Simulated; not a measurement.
## InClF₂ (charge +1): geometry relaxation

- system: InClF₂, charge +1, multiplicity 2
- method: PBE/def2-SVP, UKS, core potentials def2-SVP

The geometry was optimised with PBE/def2-SVP. Figures and captions count atoms from 1; the log counts them from 0 in places.

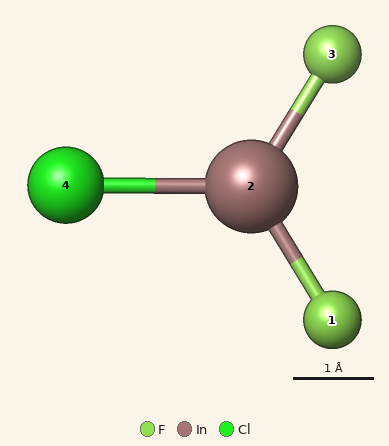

The starting structure (ball-and-stick view, seen on its broad side; atoms are numbered from 1 in the order of the input). Sticks mark near contacts. Bond lengths as drawn: Cl–In 2.33 Å and F–In 1.96 Å.

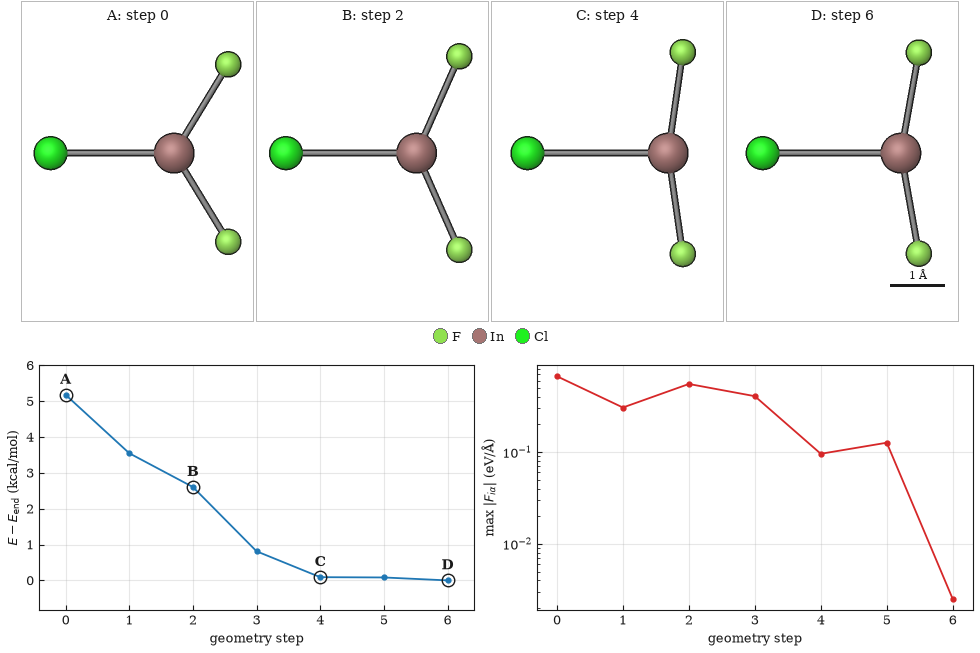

Frames of the relaxation (ball-and-stick view, seen on its broad side) above the curves, on which the letters mark them (the first geometry is step 0 here and step 1 in the log).

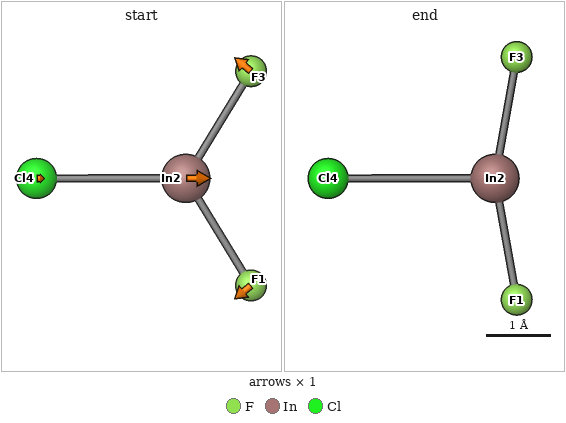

Before (left) and after (right) the relaxation, at one scale (ball-and-stick view, seen on its broad side). The orange arrows give the displacements, at true length. In2 moves most after the best rigid fit: 0.41 Å. By element the largest moves are In 0.41 Å, F 0.35 Å, Cl 0.13 Å. Among the contacts that change: In2–Cl4 2.332 → 2.608 Å, F1–In2 1.961 → 1.928 Å. Among the angles that change: F1–In2–F3 117.3° → 159.7°, F1–In2–Cl4 121.3° → 100.1°. After 6 geometry steps the energy has fallen by 5.18 kcal/mol. Largest force component: 0.67 eV/Å at the start, 0.0025 eV/Å at the end. (Atoms are counted from 1 in the order of the input.)

The input that produced these results follows, with the program's output.

### Input
```yaml
crystal:
  periodic: [false, false, false]
  atoms:
    - {symbol: F, position_ang: [0.587717, 0.651584, 1.791036]}
    - {symbol: In, position_ang: [0.060686, -0.051267, 0.037925]}
    - {symbol: F, position_ang: [0.839287, -1.763345, -0.516808]}
    - {symbol: Cl, position_ang: [-1.432189, 1.102729, -1.332353]}
basis:
  gaussian:
    orbitals: def2-SVP
total_charge: 1
magnetization:
  spin_polarized: true
  initial_magnetization: 1
hamiltonian:
  xc: pbe
relax: {}
```

Command:
```bash
dft run in.yaml --threads 1 --pin off --max-ram 3480MiB --events-out events.jsonl --progress --plain --runs-dir runs
```

### What the program printed
```
The last accepted step is kept in runs//last_step.txt (removed where the run ends without a failure and the disk answers)
Functional definition: PBE
  name "PBE"
  parameter kappa = 0.804
  parameter beta = 0.06672455060314922
  exchange = pbe_x(kappa = kappa, mu = beta*pi^2/3)
  correlation = pbe_c(beta = beta)
807 factors; their error is unknown
mean field evaluation 1: about -23083.3789 eV, gradient 7.1e1 eV
mean field evaluation 2: about -22632.0232 eV, gradient 2.4e2 eV
mean field evaluation 4: about -23089.4951 eV, gradient 4.6e1 eV
mean field evaluation 8: about -23100.7655 eV, gradient 1.4e1 eV
mean field evaluation 16: about -23102.4051 eV, gradient 7.7e-1 eV
mean field evaluation 32: about -23102.4879 eV, gradient 1.9e-5 eV
mean field evaluation 64: about -23101.8070 eV, gradient 7.2e0 eV
mean field evaluation 96: about -23102.4033 eV, gradient 5.0e-2 eV
mean field evaluation 128: about -23102.4160 eV, gradient 8.9e-2 eV
mean field evaluation 160: about -23102.3587 eV, gradient 3.8e0 eV
mean field evaluation 192: about -23102.4034 eV, gradient 5.0e-2 eV
mean field -23102.48791457 eV, -849.0007714318 hartree, gradient 1.5e-6 eV, S^2 0.751881; 12 other end points of the search recorded, 0 dependent functions left out
the calculation of the forces begins
reference -23102.48796345 eV, -849.0007732281 hartree; 28, 27 occupied and 44, 45 virtual orbitals, 807 factors
relax step   1: F+E_penalty+E_count = -23102.48791457 eV  Δ(F+E_penalty+E_count) = +0.000e0 eV  max|allowed force component| = 6.689e-1 eV/Å  Δτ_max = 0.0000 Å  (926 SCF iters, accepted)
these checks for a lower state are left out or cut short: starts, cluster_reference, orbital_swaps, neighbouring_geometries, increment
807 factors; their error is unknown
mean field evaluation 224: about -23102.4837 eV, gradient 4.2e0 eV
mean field -23102.55857543 eV, -849.0033681706 hartree, gradient 8.0e-6 eV, S^2 0.751920; 1 other end points of the search recorded, 0 dependent functions left out
the calculation of the forces begins
reference -23102.55862408 eV, -849.0033699584 hartree; 28, 27 occupied and 44, 45 virtual orbitals, 807 factors
relax step   2: F+E_penalty+E_count = -23102.55857543 eV  Δ(F+E_penalty+E_count) = -7.066e-2 eV  max|allowed force component| = 3.056e-1 eV/Å  Δτ_max = 0.0476 Å  (155 SCF iters, accepted)
these checks for a lower state are left out or cut short: starts, cluster_reference, orbital_swaps, neighbouring_geometries, increment
807 factors; their error is unknown
mean field evaluation 256: about -23102.5994 eV, gradient 2.8e-4 eV
mean field -23102.59943765 eV, -849.0048698294 hartree, gradient 1.1e-6 eV, S^2 0.751919; 0 other end points of the search recorded, 0 dependent functions left out
the calculation of the forces begins
reference -23102.59948584 eV, -849.0048716002 hartree; 28, 27 occupied and 44, 45 virtual orbitals, 807 factors
relax step   3: F+E_penalty+E_count = -23102.59943765 eV  Δ(F+E_penalty+E_count) = -4.086e-2 eV  max|allowed force component| = 5.514e-1 eV/Å  Δτ_max = 0.1300 Å  (61 SCF iters, accepted)
these checks for a lower state are left out or cut short: starts, cluster_reference, orbital_swaps, neighbouring_geometries, increment
807 factors; their error is unknown
mean field -23102.67713969 eV, -849.0077253266 hartree, gradient 7.5e-6 eV, S^2 0.751940; 0 other end points of the search recorded, 0 dependent functions left out
the calculation of the forces begins
reference -23102.67718809 eV, -849.0077271054 hartree; 28, 27 occupied and 44, 45 virtual orbitals, 807 factors
relax step   4: F+E_penalty+E_count = -23102.67713969 eV  Δ(F+E_penalty+E_count) = -7.770e-2 eV  max|allowed force component| = 4.060e-1 eV/Å  Δτ_max = 0.1451 Å  (59 SCF iters, accepted)
these checks for a lower state are left out or cut short: starts, cluster_reference, orbital_swaps, neighbouring_geometries, increment
807 factors; their error is unknown
mean field evaluation 288: about -23102.7084 eV, gradient 1.0e-5 eV
mean field -23102.70844357 eV, -849.0088757229 hartree, gradient 2.9e-6 eV, S^2 0.752225; 0 other end points of the search recorded, 0 dependent functions left out
the calculation of the forces begins
reference -23102.70849142 eV, -849.0088774815 hartree; 28, 27 occupied and 44, 45 virtual orbitals, 807 factors
relax step   5: F+E_penalty+E_count = -23102.70844357 eV  Δ(F+E_penalty+E_count) = -3.130e-2 eV  max|allowed force component| = 9.574e-2 eV/Å  Δτ_max = 0.1677 Å  (62 SCF iters, accepted)
these checks for a lower state are left out or cut short: starts, cluster_reference, orbital_swaps, neighbouring_geometries, increment
807 factors; their error is unknown
mean field -23102.70877575 eV, -849.0088879304 hartree, gradient 8.2e-6 eV, S^2 0.752033; 0 other end points of the search recorded, 0 dependent functions left out
the calculation of the forces begins
reference -23102.70882403 eV, -849.0088897047 hartree; 28, 27 occupied and 44, 45 virtual orbitals, 807 factors
relax step   6: F+E_penalty+E_count = -23102.70877575 eV  Δ(F+E_penalty+E_count) = -3.322e-4 eV  max|allowed force component| = 1.264e-1 eV/Å  Δτ_max = 0.0746 Å  (53 SCF iters, accepted)
these checks for a lower state are left out or cut short: starts, cluster_reference, orbital_swaps, neighbouring_geometries, increment
807 factors; their error is unknown
mean field evaluation 320: about -23102.7123 eV, gradient 2.8e-6 eV
mean field -23102.71232902 eV, -849.0090185106 hartree, gradient 2.8e-6 eV, S^2 0.752107; 0 other end points of the search recorded, 0 dependent functions left out
the calculation of the forces begins
reference -23102.71237708 eV, -849.0090202769 hartree; 28, 27 occupied and 44, 45 virtual orbitals, 807 factors
relax step   7: F+E_penalty+E_count = -23102.71232902 eV  Δ(F+E_penalty+E_count) = -3.553e-3 eV  max|allowed force component| = 2.513e-3 eV/Å  Δτ_max = 0.0310 Å  (54 SCF iters, accepted)
807 factors; their error is unknown
mean field evaluation 352: about -23102.5987 eV, gradient 2.8e-4 eV
mean field evaluation 384: about -23099.1193 eV, gradient 2.1e1 eV
mean field evaluation 416: about -23102.6507 eV, gradient 1.1e0 eV
mean field evaluation 448: about -23102.5986 eV, gradient 7.6e-2 eV
mean field -23102.71232902 eV, -849.0090185106 hartree, gradient 2.8e-6 eV, S^2 0.752107; 12 other end points of the search recorded, 0 dependent functions left out
the calculation of the forces begins
reference -23102.71237708 eV, -849.0090202769 hartree; 28, 27 occupied and 44, 45 virtual orbitals, 807 factors
Total energy: -23102.71237708 eV, -849.0090202769 hartree
Atom 0 at     0.397201     0.946504     1.784991 Å, force    -0.001812     0.002112    -0.000850 eV/Å
Atom 1 at     0.322705    -0.253798     0.278416 Å, force     0.002513    -0.001944     0.002308 eV/Å
Atom 2 at     0.682229    -1.789598    -0.829785 Å, force    -0.001650     0.000565    -0.002329 eV/Å
Atom 3 at    -1.346634     1.036593    -1.253822 Å, force     0.000948    -0.000733     0.000870 eV/Å
Dipole moment:    -0.203347     0.157187    -0.186646 e Å
```

### Trajectory as extended XYZ (Å, eV, eV/Å), 7 frames, from step=1 to step=7
```
4
Properties=species:S:1:pos:R:3:forces:R:3 step=1 energy=-23102.48792
F     0.5877    0.6516    1.7910    0.0746   0.2587   0.4302
In    0.0607   -0.0513    0.0379    0.4481  -0.3464   0.4113
F     0.8393   -1.7633   -0.5168    0.1462  -0.4294  -0.2275
Cl   -1.4322    1.1027   -1.3324   -0.6689   0.5171  -0.6140
4
Properties=species:S:1:pos:R:3:forces:R:3 step=2 energy=-23102.55857
F     0.5865    0.6834    1.8253   -0.1027   0.0586  -0.1179
In    0.0865   -0.0712    0.0616    0.3056  -0.2362   0.2805
F     0.8451   -1.7987   -0.5468   -0.1073   0.1037  -0.0748
Cl   -1.4627    1.1263   -1.3603   -0.0956   0.0739  -0.0877
4
Properties=species:S:1:pos:R:3:forces:R:3 step=3 energy=-23102.59944
F     0.5291    0.7971    1.8518   -0.1757  -0.2055  -0.5514
In    0.1504   -0.1206    0.1202    0.4342  -0.3356   0.3985
F     0.8034   -1.8358   -0.6643   -0.2530   0.5368   0.1580
Cl   -1.4274    1.0991   -1.3280   -0.0055   0.0043  -0.0051
4
Properties=species:S:1:pos:R:3:forces:R:3 step=4 energy=-23102.67714
F     0.4538    0.8958    1.8290   -0.0912  -0.2115  -0.4060
In    0.2433   -0.1924    0.2055    0.2424  -0.1874   0.2225
F     0.7372   -1.8252   -0.7714   -0.1550   0.4018   0.1800
Cl   -1.3788    1.0614   -1.2833    0.0037  -0.0029   0.0034
4
Properties=species:S:1:pos:R:3:forces:R:3 step=5 energy=-23102.70844
F     0.3838    0.9611    1.7775    0.0176  -0.0283  -0.0007
In    0.3507   -0.2754    0.3041   -0.0957   0.0740  -0.0879
F     0.6697   -1.7842   -0.8461    0.0143   0.0037   0.0299
Cl   -1.3487    1.0382   -1.2557    0.0639  -0.0494   0.0586
4
Properties=species:S:1:pos:R:3:forces:R:3 step=6 energy=-23102.70878
F     0.4078    0.9299    1.7851   -0.0079   0.1188   0.1217
In    0.3029   -0.2385    0.2602    0.0532  -0.0411   0.0488
F     0.6909   -1.7879   -0.8122    0.0177  -0.1264  -0.1127
Cl   -1.3461    1.0361   -1.2533   -0.0630   0.0487  -0.0578
4
Properties=species:S:1:pos:R:3:forces:R:3 step=7 energy=-23102.71233
F     0.3972    0.9465    1.7850   -0.0018   0.0021  -0.0008
In    0.3227   -0.2538    0.2784    0.0025  -0.0019   0.0023
F     0.6822   -1.7896   -0.8298   -0.0016   0.0006  -0.0023
Cl   -1.3466    1.0366   -1.2538    0.0009  -0.0007   0.0009
```

### Key numbers

```csv
quantity,value
outcome,converged
total energy,−849.009020 hartree
basis functions,72
largest force,0.004 eV/Å
⟨S²⟩,0.752
SCF solution under orbital rotations,stable
hardware,"1 thread of Arm Neoverse V2, 24 GiB of memory available, shared host"
wall time,2 min
peak memory,0.17 GiB
```
